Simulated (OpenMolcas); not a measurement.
## AlO: single-point calculation

AlO (oxoaluminum), multiplicity 2, SMILES [O]=[Al], set up with HF/6-31++G**, UHF, in an applied electric field (OpenMolcas 26.06).

The geometry comes from this level: GFN2-xTB.

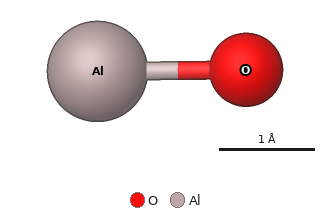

Fig. 1: The structure (ball-and-stick view, seen on its broad side). Sticks mark near contacts.

The input:
```
&GATEWAY
BASLIB
$CurrDir
COORD
2
bohr
O      0.00000000     0.00000000     0.00000000
Al     0.00000000     0.00000000     2.96696450
BASIS
6-31ppGss
GROUP
NoSym
RICD
&SEWARD
&FFPT
DIPOLE
Y 0.02
&SCF
UHF
CHARGE
1
SPIN
2
PRORBITALS
1 1
```

Hardware: 1 thread of Arm Neoverse V1, 24 GiB of memory available, shared host.

Launch command:
```bash
export MOLCAS_MEM=1860
pymolcas job.inp > job.log
```

The program's output:
```
--- Start Module: gateway ---

                                              &GATEWAY

                       available to each process: 1.9 GB of memory, 1 thread

 Basis Set     1 Label: O.6-31PPGSS
 Basis set is read from library:.
 basistype.tbl is not found

 Basis Set     2 Label: AL.6-31PPGSS
 Basis set is read from library:.
 basistype.tbl is not found

++    Symmetry information:
      ---------------------

                    Character Table for C1

                             E
                    a        1  x, y, xy, Rz, z, xz, Ry, yz, Rx, I
--

++    Basis set information:
      ----------------------

      Basis set label: O.6-31PPGSS.........

      Electronic valence basis set:
      ------------------
      Associated Effective Charge   8.000000 au
      Associated Actual Charge      8.000000 au
      Nuclear Model: Point charge

      Shell  nPrim  nBasis  Cartesian Spherical Contaminant
         s      11       4        X
         p       5       3        X
         d       1       1                 X

      Basis set label: AL.6-31PPGSS.........

      Electronic valence basis set:
      ------------------
      Associated Effective Charge  13.000000 au
      Associated Actual Charge     13.000000 au
      Nuclear Model: Point charge

      Shell  nPrim  nBasis  Cartesian Spherical Contaminant
         s      17       5        X
         p      11       4        X
         d       1       1                 X
--

++    Molecular structure info:
      -------------------------

                    ************************************************
                    **** Cartesian Coordinates / bohr, angstrom ****
                    ************************************************

     Center  Label                x              y              z                     x              y              z
        1      O1               0.000000       0.000000       0.000000              0.000000       0.000000       0.000000
        2      AL2              0.000000       0.000000       2.966965              0.000000       0.000000       1.570050
--

            Nuclear Potential Energy             35.05266072 au

--- Stop Module: gateway /rc=_RC_ALL_IS_WELL_ ---

--- Start Module: seward ---

                                              &SEWARD

                       available to each process: 1.9 GB of memory, 1 thread

               SEWARD will generate:
                  Multipole Moment integrals up to order  2
                  Kinetic Energy integrals
                  Nuclear Attraction integrals (point charge)
                  One-Electron Hamiltonian integrals
                  Velocity integrals
                  Orbital angular momentum around (  0.0000   0.0000   1.8627 )
                  Velocity quadrupole around (  0.0000   0.0000   1.8627 )
                  RI decomposed two-electron repulsion integrals stored Cholesky style
                   - acCD auxiliary basis
                   - CD Threshold:   1.00E-04

                   Integrals are discarded if absolute value <: 1.00E-14
                   Integral cutoff threshold is set to       <: 1.00E-16

            Nuclear Potential Energy             35.05266072 au

      Basis set specifications :
      Symmetry species         a
      Basis functions           40

--- Stop Module: seward /rc=_RC_ALL_IS_WELL_ ---

--- Start Module: ffpt ---

                                               &FFPT

                       available to each process: 1.9 GB of memory, 1 thread

      Header of the ONEINT file:
      --------------------------

      Cartesian coordinates in angstrom:
      -----------------------------------------------------
      No.  Label        X            Y            Z
      -----------------------------------------------------
       1   O1         0.00000000   0.00000000   0.00000000
       2   AL2        0.00000000   0.00000000   1.57005000
      -----------------------------------------------------
      Nuclear repulsion energy =   35.05266072

      The following tasks will be executed:
      -------------------------------------

      FFPT    DIPO    COMP    COMP0   Y= 0.020000

--- Stop Module: ffpt /rc=_RC_ALL_IS_WELL_ ---

--- Start Module: scf ---

                                                &SCF

                       available to each process: 1.9 GB of memory, 1 thread

 ###############################################################################
 ###############################################################################
 ###    ERROR: Input error!                                                  ###
 ###    zSpin inconsistent with number of electrons                          ###
 ###############################################################################

--- Stop Module: scf /rc=-6 ---

.########################.
.# Non-zero return code #.
.########################.

    Timing: Wall=1.24 User=1.02 System=0.21
```

Outcome:

- outcome: refused by the program
- basis functions: 40

Some settings of this run were drawn to be unusual or wrong (dq set to 1 (from default)). The program refused the input.

Run time: the OpenMolcas run behind this (2 atoms in its input) lasted 1.5 s of wall time on one thread of Arm Neoverse V1. The machine was shared, so the time is rough.
